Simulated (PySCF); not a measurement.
# C4H5O3S (SMILES C=C[C](C=O)[SH](=O)=O) (doublet): what the fields show

```yaml
atoms:
  - { symbol: C, position_ang: [1.8642, 0.6685, 0.4229] }
  - { symbol: C, position_ang: [1.1865, -0.4402, 0.0269] }
  - { symbol: C, position_ang: [-0.1961, -0.4631, -0.1572] }
  - { symbol: C, position_ang: [-0.9501, -1.6050, -0.5706] }
  - { symbol: O, position_ang: [-2.1576, -1.6076, -0.7201] }
  - { symbol: S, position_ang: [-1.1403, 1.0335, 0.1412] }
  - { symbol: O, position_ang: [-0.7633, 2.0241, -0.8251] }
  - { symbol: O, position_ang: [-1.0545, 1.3701, 1.5328] }
  - { symbol: H, position_ang: [1.3464, 1.5930, 0.6107] }
  - { symbol: H, position_ang: [2.9318, 0.6502, 0.5593] }
  - { symbol: H, position_ang: [1.7272, -1.3631, -0.1595] }
  - { symbol: H, position_ang: [-0.3536, -2.5197, -0.7540] }
  - { symbol: H, position_ang: [-2.4448, 0.6598, -0.1251] }
```

Geometry: GFN2-xTB.

All numbers below come from PySCF 2.14.0, density-fitted response routines, UKS B3LYP, pcH-1 on C H O S, non-relativistic, mean-field spin-orbit, GIAO.

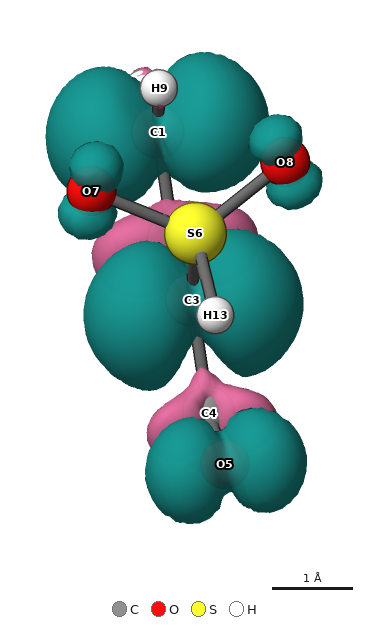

Figure 1. Isosurfaces of the spin density at +0.02 (teal) and −0.02 e/Å³ (pink), seen at an oblique angle.

Q: Describe the spin distribution.

A: The unpaired spin (1 electron) lies mostly on C1 (about 0.4), C3 (about 0.3) and O5 (about 0.2), in electrons by Hirshfeld's partition.

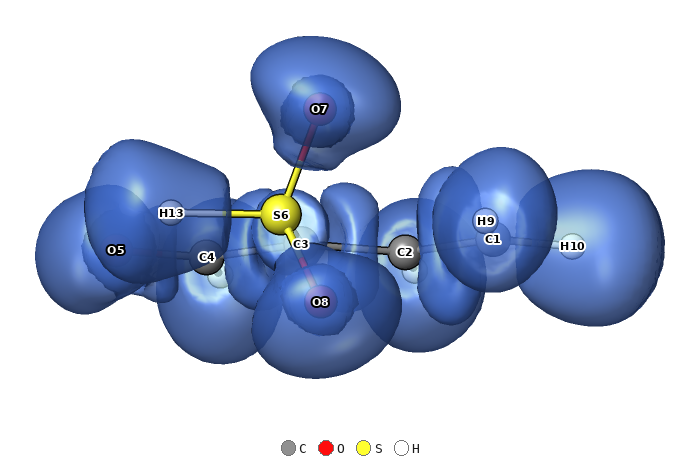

Figure 2. Isosurface of the ELF at 0.75 (blue), seen from one side. Only the valence region is drawn (cores and ρ < 0.01 e/Å³ removed).

Q: What do the ELF domains correspond to?

A: The surface consists of three regions between bonded C–C atoms (shared pairs), one region between bonded C–S atoms (shared pairs), five regions around hydrogen nuclei and three regions on O in which the atom's valence shell and bonds are merged. Profiles from the grid: C–O (1.22 Å): the ELF peaks at about 0.85 between the atoms (a short, multiple covalent bond). C–C (1.36 Å): the ELF peaks at about 0.95 between the atoms (localised, covalent bonding).

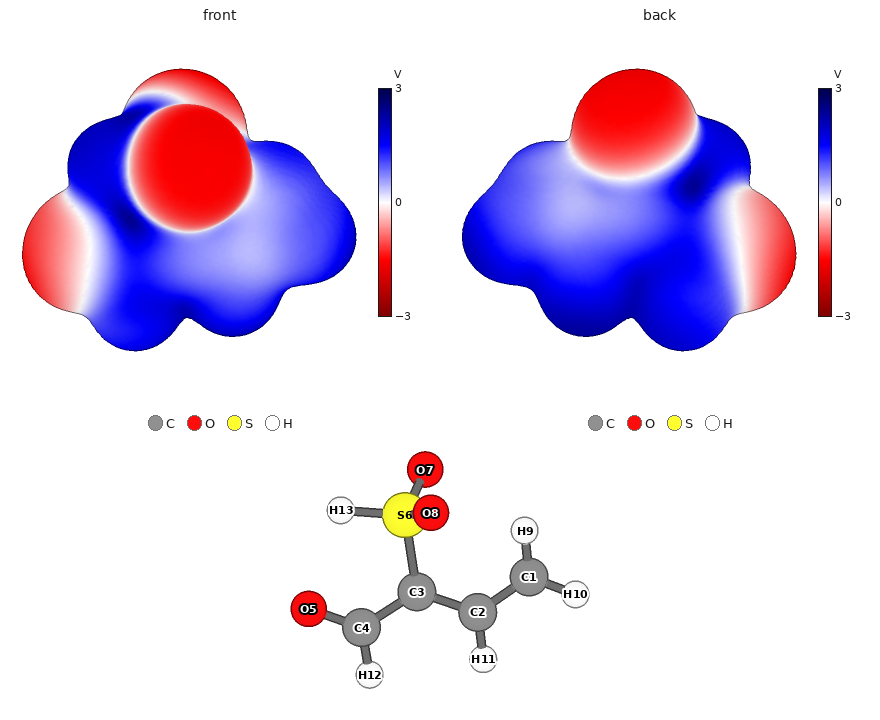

Figure 3. The electrostatic potential painted on the density surface at 0.004 e/bohr³, seen from the front and from behind; the colour scale runs from red (negative) to blue (positive). The bare structure is drawn below in the same view.

Q: Describe the electrostatic potential map.

A: The most negative region (about −1.6 V) lies over O7 and O8, the most positive (about +2.3 V) over S6 and H11.

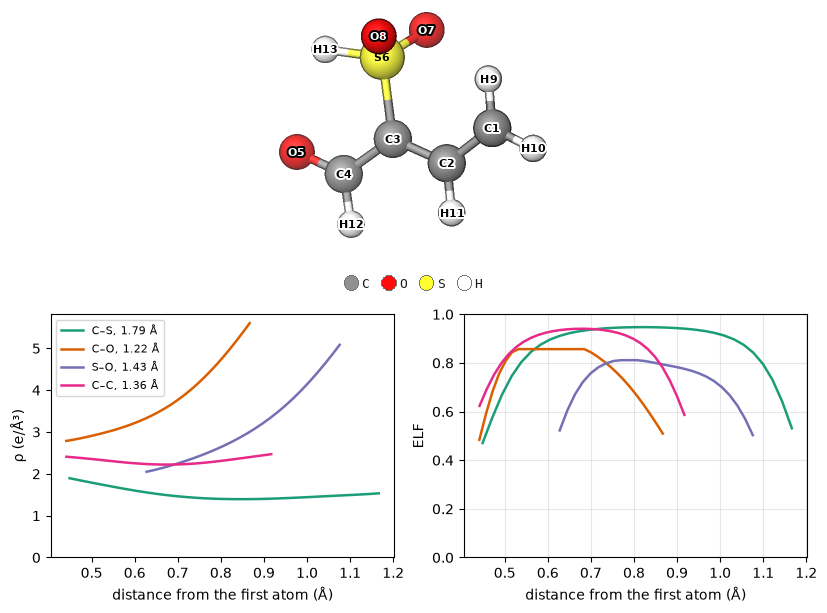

Figure 4. Total electron density and ELF along straight lines between neighbouring atoms. The curves leave out the atomic cores. The structure is drawn too.

Q: What kind of bonding do the profiles show?

A: C–S (1.79 Å): the density is about 1.4 e/Å³ at the midpoint; the ELF peaks at about 0.95 between the atoms (a shared electron pair).
C–O (1.22 Å): ρ at the midpoint is about 3.2 e/Å³; the ELF peaks at about 0.85 between the atoms; a short, multiple covalent bond.
S–O (1.43 Å): ρ is about 2.3 e/Å³ halfway; the ELF peaks at about 0.80 between the atoms; a polar covalent bond.
C–C (1.36 Å): the density is about 2.2 e/Å³ at the midpoint; the ELF peaks at about 0.95 between the atoms: a covalent bond.

The PySCF run behind this (13 atoms in its input) took 66 s on one thread of Arm Neoverse V2, with a peak memory of 1 GiB. The host was shared, so the time is rough.
